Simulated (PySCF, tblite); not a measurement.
# C4H6O4: Lewis adducts

Aim: compute the Lewis adducts of C4H6O4 (`COC(=O)C(=O)OC`).

Programs: tblite 0.8.0 and PySCF 2.14.0, with routines of our own; each step states its level. All values are computed. Atoms count from 0.

### 1 The starting structure

14 atoms, charge 0, multiplicity 1; geometry from: start built from the parent or by distance geometry.

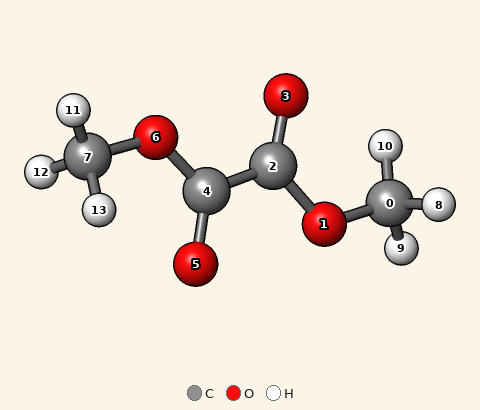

The starting geometry (carbon grey, oxygen red, hydrogen white).

### 2 Relaxing the molecule with GFN2-xTB

What the job is given:

```
{"job": {"kind": "relax", "xc": "GFN2-xTB", "basis": "xTB"}, "charge": 0, "multiplicity": 1}
C     -3.057400    -0.259400    -0.259000
O     -1.745200    -0.007600    -0.663400
C     -0.673200    -0.160600     0.267500
O     -0.872800    -0.478500     1.452500
C      0.659200     0.106800    -0.205600
O      0.825300     0.449300    -1.437500
O      1.728800    -0.010800     0.649400
C      3.094400     0.231800     0.275500
H     -3.486700     0.757100    -0.037700
H     -3.622200    -0.675300    -1.114900
H     -3.150300    -0.936900     0.606900
H      3.673500     0.576000     1.130500
H      3.490400    -0.651200    -0.215500
H      3.134900     1.058300    -0.493000
```

On the command line:

```
$ OMP_NUM_THREADS=1 python redox_run.py task.json out
```

One launch serves the whole session: the jobs run in the order shown.

The log of the run:

```text
step      E/eV     max force
  0    -757.69925    7.089
  1    -758.14757    6.611
  2    -758.45489    1.684
  3    -758.51001    0.670
  4    -758.58368    0.731
  5    -758.60615    0.752
  6    -758.62230    0.602
  7    -758.63484    0.473
  8    -758.65278    0.700
  9    -758.66785    0.515
 10    -758.67437    0.210
 11    -758.67790    0.147
 12    -758.68058    0.248
 13    -758.68288    0.186
 14    -758.68396    0.075
 15    -758.68443    0.058
 16    -758.68478    0.092
 17    -758.68518    0.100
 18    -758.68555    0.069
 19    -758.68583    0.045
 20    -758.68605    0.040
 21    -758.68626    0.041
 22    -758.68645    0.041
 23    -758.68659    0.037
 24    -758.68667    0.022
 25    -758.68670    0.013
 26    -758.68672    0.011
 27    -758.68673    0.014
 28    -758.68675    0.014
 29    -758.68677    0.015
 30    -758.68679    0.013
 31    -758.68682    0.014
 32    -758.68686    0.020
 33    -758.68691    0.025
 34    -758.68697    0.025
 35    -758.68702    0.019
 36    -758.68704    0.011
 37    -758.68706    0.012
 38    -758.68707    0.010
```

Step by step: (not every step is listed)

```tsv
step	energy from step 0 (eV)	largest force (eV/Å)
0	0.0000	7.0890
1	-0.4483	6.6106
2	-0.7556	1.6845
3	-0.8108	0.6701
4	-0.8844	0.7307
5	-0.9069	0.7517
6	-0.9230	0.6025
7	-0.9356	0.4729
8	-0.9535	0.6999
10	-0.9751	0.2099
12	-0.9813	0.2483
14	-0.9847	0.0753
16	-0.9855	0.0924
18	-0.9863	0.0693
20	-0.9868	0.0397
22	-0.9872	0.0410
24	-0.9874	0.0218
26	-0.9875	0.0106
28	-0.9875	0.0145
30	-0.9875	0.0134
32	-0.9876	0.0195
33	-0.9877	0.0252
34	-0.9877	0.0247
35	-0.9878	0.0194
36	-0.9878	0.0112
37	-0.9878	0.0121
38	-0.9878	0.0099
```

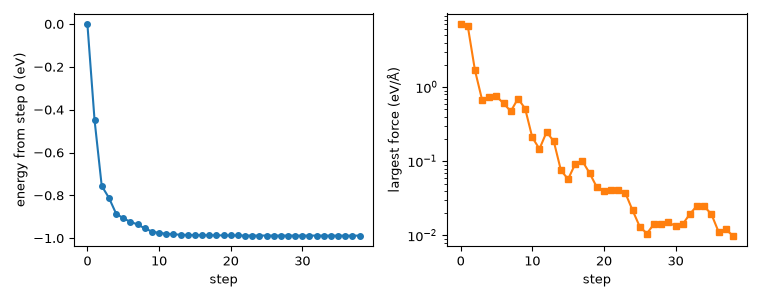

Energy and force, step by step.

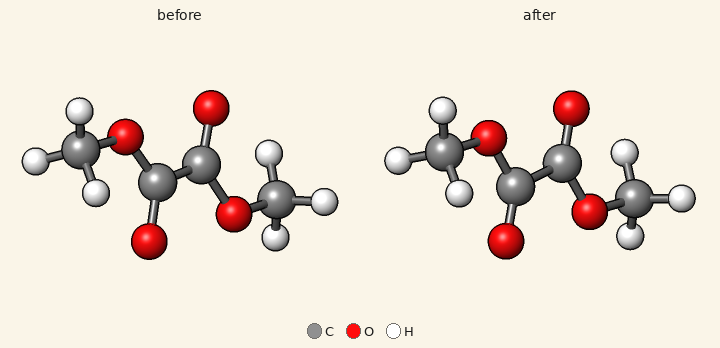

Before and after, at one scale.

Close pairs (by a distance rule), those that changed most:

```tsv
bond	before (Å)	after (Å)	change (Å)
O1–C2	1.428	1.322	-0.106
C2–C4	1.439	1.542	+0.103
C4–O5	1.289	1.201	-0.088
C4–O6	1.374	1.322	-0.052
C2–O3	1.243	1.201	-0.042
C7–H13	1.129	1.092	-0.038
C0–H8	1.125	1.091	-0.034
C0–O1	1.396	1.424	+0.028
```

The final coordinates are the input of the step that follows.

### 3 Vibrational analysis with GFN2-xTB

What the job is given:

```
{"job": {"kind": "ir", "xc": "GFN2-xTB", "basis": "xTB"}, "charge": 0, "multiplicity": 1}
C     -2.976837    -0.232377    -0.246190
O     -1.624768    -0.003027    -0.628463
C     -0.694846    -0.150481     0.299490
O     -0.881765    -0.465437     1.443408
C      0.697636     0.132888    -0.300227
O      0.888513     0.433314    -1.447407
O      1.626899     0.004986     0.631676
C      2.974136     0.242236     0.238294
H     -3.444485     0.718055     0.016002
H     -3.478430    -0.668509    -1.107299
H     -3.016580    -0.906329     0.611385
H      3.516267     0.510632     1.141650
H      3.396547    -0.664383    -0.198995
H      3.016356     1.047485    -0.497657
```

The log of the run:

```text
mode    cm-1     km/mol
  1     -37.2      0.20
  2     -21.1      7.08
  3       9.1      0.49
  4     118.6      2.49
  5     136.1      4.75
  6     199.8      0.00
  7     275.6      0.21
  8     328.0     37.42
  9     372.8      0.13
 10     497.3     62.36
 11     506.5      6.06
 12     741.4     39.34
 13     758.8      0.02
 14     863.1      0.05
 15     974.1     50.68
 16    1038.8      0.02
 17    1111.6     28.17
 18    1114.4      2.91
 19    1128.3    124.68
 20    1141.2      0.71
 21    1196.1    331.13
 22    1222.0      0.24
 23    1378.6     10.40
 24    1380.6      9.30
 25    1437.1     13.89
 26    1438.0     10.04
 27    1453.5     11.56
 28    1454.1      6.65
 29    1775.9      9.92
 30    1779.0    776.12
 31    2983.5      9.34
 32    2988.5      9.07
 33    2991.4      9.78
 34    2993.4      9.33
 35    3034.3      4.34
 36    3042.8      3.79
ZPE 262.717  H(298)-E 290.279  G(298)-E 170.054 kJ/mol  S 403.24 J/(mol K)
```

The strongest bands and the atoms that carry them (share of the mass-weighted mode):

```tsv
cm⁻¹	km/mol	atoms
328	37.4	O3 29 %, O5 20 %, C0 13 %, C7 13 %
497	62.4	C2 31 %, C4 30 %
741	39.3	C4 15 %, C2 15 %, O6 15 %, O1 14 %
974	50.7	C0 20 %, C7 20 %, O1 13 %, O6 13 %
1112	28.2	H8 37 %, C0 14 %, H10 12 %, H9 11 %
1128	124.7	H9 17 %, C0 13 %, H10 11 %, O1 11 %
1196	331.1	O6 24 %, O1 22 %, C4 16 %, C2 12 %
1779	776.1	C2 38 %, C4 23 %, O3 23 %, O5 14 %
```

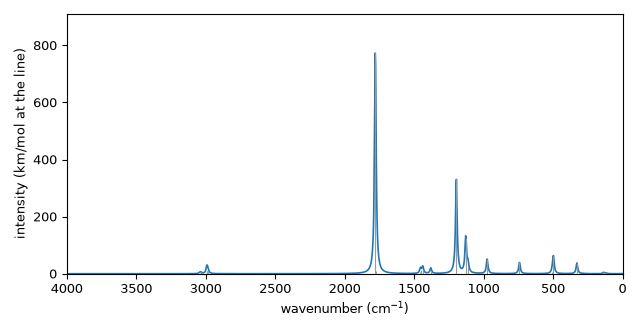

The infrared spectrum from these modes, unscaled. Lines are broadened to a width of 14 cm⁻¹ (Lorentzian).

### 4 Geometry optimisation at PBE0-D3(BJ)/ma-def2-SVP

The job, as its differences from that of step 3:

```diff
@@ -1,2 +1,2 @@
-{"job": {"kind": "ir", "xc": "GFN2-xTB", "basis": "xTB"}, "charge": 0, "multiplicity": 1}
+{"job": {"xc": "PBE0", "basis": "ma-def2-SVP", "d3": "d3bj", "grid": 1, "kind": "geom"}, "charge": 0, "multiplicity": 1}
 C     -2.976837    -0.232377    -0.246190
```

The log of the run:

```text
step   0  E = -456.11942575  max force = 0.007498
step   1  E = -456.12050034  max force = 0.001337
step   2  E = -456.12059006  max force = 0.001187
step   3  E = -456.12090949  max force = 0.003775
step   4  E = -456.12085956  max force = 0.007280
step   5  E = -456.12115415  max force = 0.002385
step   6  E = -456.12116490  max force = 0.001845
step   7  E = -456.12118584  max force = 0.000660
step   8  E = -456.12118788  max force = 0.000322
optimisation converged
```

It took 2.1 min on 1 thread of Intel Xeon Platinum 8124M at 3.00GHz, shared host; peak memory 0.67 GiB.

The steps of the relaxation: (the energy doesn't fall at every step)

```tsv
step	energy from step 0 (eV)	largest force component (eV/Å)
0	0.0000	0.3856
1	-0.0292	0.0688
2	-0.0317	0.0610
3	-0.0404	0.1941
4	-0.0390	0.3744
5	-0.0470	0.1226
6	-0.0473	0.0949
7	-0.0479	0.0339
8	-0.0479	0.0166
```

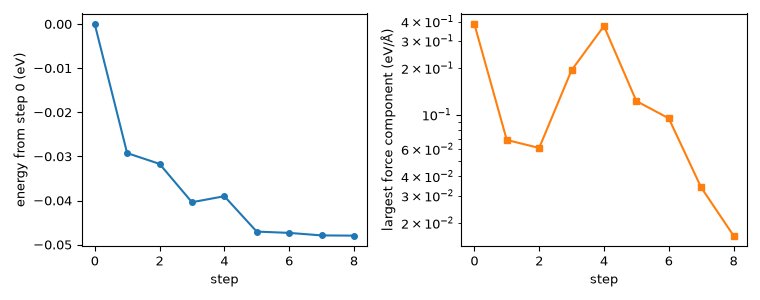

Energy and largest force along the relaxation.

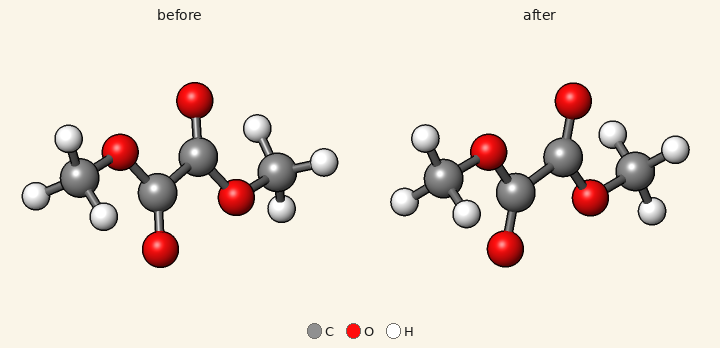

Before and after, at one scale.

Distances of close pairs at the start and the end, largest changes first:

```tsv
bond	before (Å)	after (Å)	change (Å)
C0–H8	1.091	1.100	+0.009
C0–H10	1.091	1.100	+0.008
C7–H13	1.092	1.100	+0.008
C7–H12	1.092	1.100	+0.008
C7–H11	1.087	1.095	+0.008
C0–H9	1.088	1.095	+0.007
C2–C4	1.542	1.538	-0.004
C0–O1	1.424	1.420	-0.004
```

The final coordinates are the input of the step that follows.

```tsv
at the end point	value
point group (found at 0.08 Å tolerance)	C2h
rotational constants (GHz, main isotopes)	5.386, 1.247, 1.026
dipole moment (D)	0.00
```

### 5 Single point (C₄H₆O₄): wB97X-D3(BJ)/ma-def2-SVP

Geometry: PBE0-D3(BJ)/ma-def2-SVP.

What the job is given:

```
{"job": {"kind": "sp", "xc": "wB97X", "basis": "ma-def2-SVP", "d3": "d3bj", "grid": 2}, "charge": 0, "multiplicity": 1}
C     -2.955096    -0.308291    -0.233701
O     -1.603488    -0.204233    -0.656393
C     -0.705458    -0.046379     0.299914
O     -0.940398     0.016202     1.474993
C      0.705252     0.045582    -0.305708
O      0.941023    -0.022262    -1.480307
O      1.602866     0.209326     0.649955
C      2.954763     0.308976     0.227069
H     -3.268267     0.608676     0.286707
H     -3.546746    -0.452507    -1.144040
H     -3.081976    -1.162298     0.447387
H      3.550901     0.411429     1.140109
H      3.252988    -0.591635    -0.329116
H      3.091906     1.186659    -0.421399
```

The log of the run:

```text
coarse grid: 12408 points
cycle   1  E = -456.3255873766  dE =  1.693e+00  |g| = 1.239e+00  |ddm| = 5.000e+00
cycle   2  E = -456.1390363852  dE =  1.866e-01  |g| = 1.688e+00  |ddm| = 5.296e+00
cycle   3  E = -456.6343480101  dE = -4.953e-01  |g| = 1.520e-01  |ddm| = 3.318e+00
cycle   4  E = -456.6377448403  dE = -3.397e-03  |g| = 8.198e-02  |ddm| = 2.190e-01
cycle   5  E = -456.6389680768  dE = -1.223e-03  |g| = 1.302e-02  |ddm| = 1.456e-01
cycle   6  E = -456.6390190133  dE = -5.094e-05  |g| = 4.764e-03  |ddm| = 3.466e-02
cycle   7  E = -456.6390270368  dE = -8.024e-06  |g| = 1.406e-03  |ddm| = 1.802e-02
final grid: 121896 points
cycle   8  E = -456.7340450588  dE = -3.033e-05  |g| = 9.335e-03  |ddm| = 7.939e-02
cycle   9  E = -456.7340420999  dE =  2.959e-06  |g| = 1.052e-02  |ddm| = 2.627e-02
cycle  10  E = -456.7340606539  dE = -1.855e-05  |g| = 7.686e-04  |ddm| = 1.773e-02
cycle  11  E = -456.7340607598  dE = -1.060e-07  |g| = 3.415e-04  |ddm| = 1.295e-03
cycle  12  E = -456.7340607821  dE = -2.229e-08  |g| = 1.073e-04  |ddm| = 9.849e-04
cycle  13  E = -456.7340607853  dE = -3.131e-09  |g| = 2.240e-05  |ddm| = 1.755e-04
converged SCF energy = -456.7340607853
```

Wall time 13 s (1 thread of Intel Xeon Platinum 8124M at 3.00GHz, shared host); peak memory 0.9 GiB.

[end of part 1 of 3]
